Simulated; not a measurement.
# C$_{4}$H$_{7}$NSi$_{2}$: what the fields show

The calculation's input:

```
crystal:
  periodic: [false, false, false]
  atoms:
    - symbol: C
      position_ang: [-3.120222, -1.037344, 2.111856]
    - symbol: C
      position_ang: [-2.456200, -0.297185, 1.408457]
    - symbol: C
      position_ang: [-1.134493, 0.083380, -1.353977]
    - symbol: C
      position_ang: [0.167963, -0.116778, -1.645417]
    - symbol: N
      position_ang: [0.197570, 0.968535, 0.866825]
    - symbol: Si
      position_ang: [-1.456229, 0.824736, 0.342591]
    - symbol: Si
      position_ang: [1.372220, 0.388246, -0.288932]
    - symbol: H
      position_ang: [-3.703896, -1.693361, 2.731791]
    - symbol: H
      position_ang: [-2.190023, 2.121248, 0.299771]
    - symbol: H
      position_ang: [-1.925491, -0.180171, -2.067371]
    - symbol: H
      position_ang: [0.471158, -0.548542, -2.608066]
    - symbol: H
      position_ang: [2.191973, -0.759078, 0.208189]
    - symbol: H
      position_ang: [2.335276, 1.439091, -0.740152]
    - symbol: H
      position_ang: [0.449111, 1.312222, 1.787417]
basis:
  gaussian: {orbitals: def2-SVPD}
hamiltonian: {xc: pbe0}
output: {forces: true, orbitals: {seedname: orbitals}}
```

Command:

```sh
dft run input.yaml --threads 4 --pin off --max-ram 7830MiB --events-out events.jsonl --progress --plain --runs-dir runs
```

Geometry: B3LYP-D3(BJ)/def2-SVP.

The calculation used an electronic-structure code, isolated molecule in a Gaussian basis; Kohn-Sham density functional theory, functional PBE0.

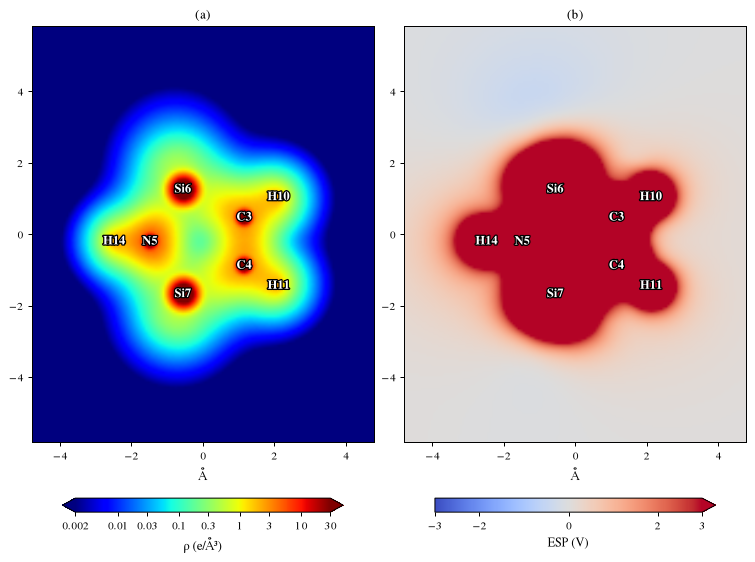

Figure 1. (a) electron density; (b) electrostatic potential on the plane of atoms C4, Si7 and N5.

### Interpret the plot.

The section cuts through C, N, Si and H sites.
Si–N (1.74 Å): the density is about 1 e/Å³ at the midpoint.
N–H (1.01 Å): ρ is about 2.7 e/Å³ halfway.
C–C (1.35 Å): ρ is about 2.2 e/Å³ halfway.
C–Si (1.88 Å): the density is about 0.95 e/Å³ at the midpoint.
C–H (1.10 Å): the density is about 1.9 e/Å³ at the midpoint.
In this plane, outside the dense part of the molecule, the potential is most negative (−0.4 V) near C2, which lies off the plane.

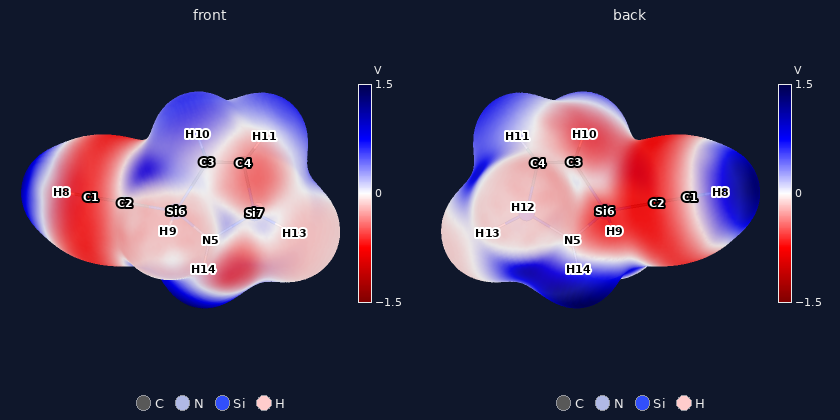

Figure 2. The molecular electrostatic potential painted on the density surface at 0.001 e/bohr³, seen from the front and from behind; the colour scale runs from red (negative) to blue (positive).

### Describe the electrostatic potential map.

The most negative region (about −0.8 V) lies over C1 and C2, the most positive (about +1.4 V) over H14.

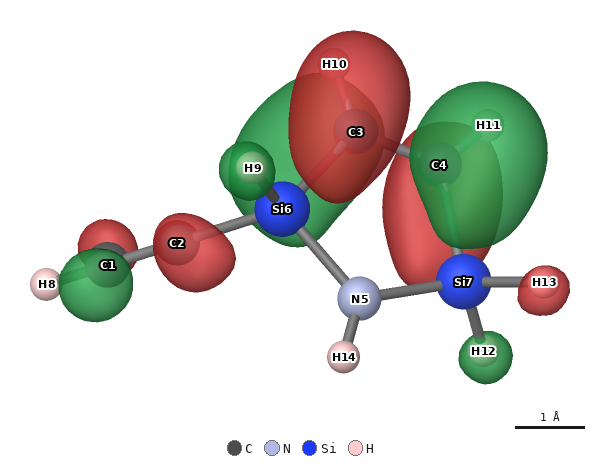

Figure 3. The LUMO at ±0.1 Å⁻³ᐟ² (green and red are the two phases), seen at an oblique angle.

### Describe this orbital and give its energy.

It lies mainly on C4 (about 30 %), C3 (about 30 %), Si6 (about 10 %) and Si7 (about 10 %). Its energy is −0.90 eV.

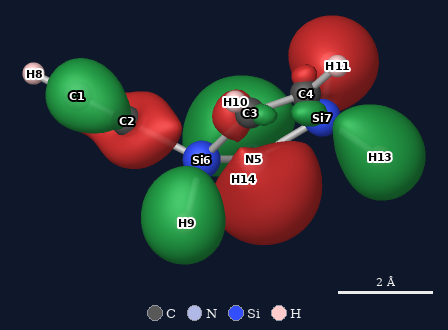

Figure 4. The HOMO at ±0.06 Å⁻³ᐟ² (green and red are the two phases), seen from one side.

### Where does this orbital lie, and at what energy?

Its weight (Hirshfeld) is mainly on N5 (about 50 %) and Si7 (about 10 %). Its energy is −7.49 eV.

Timing: the run behind this (14 atoms in its input) took 1.9 s on 4 threads of AMD EPYC 9R45 (Zen 5). The host was shared, so the time is rough. The program was a development build.
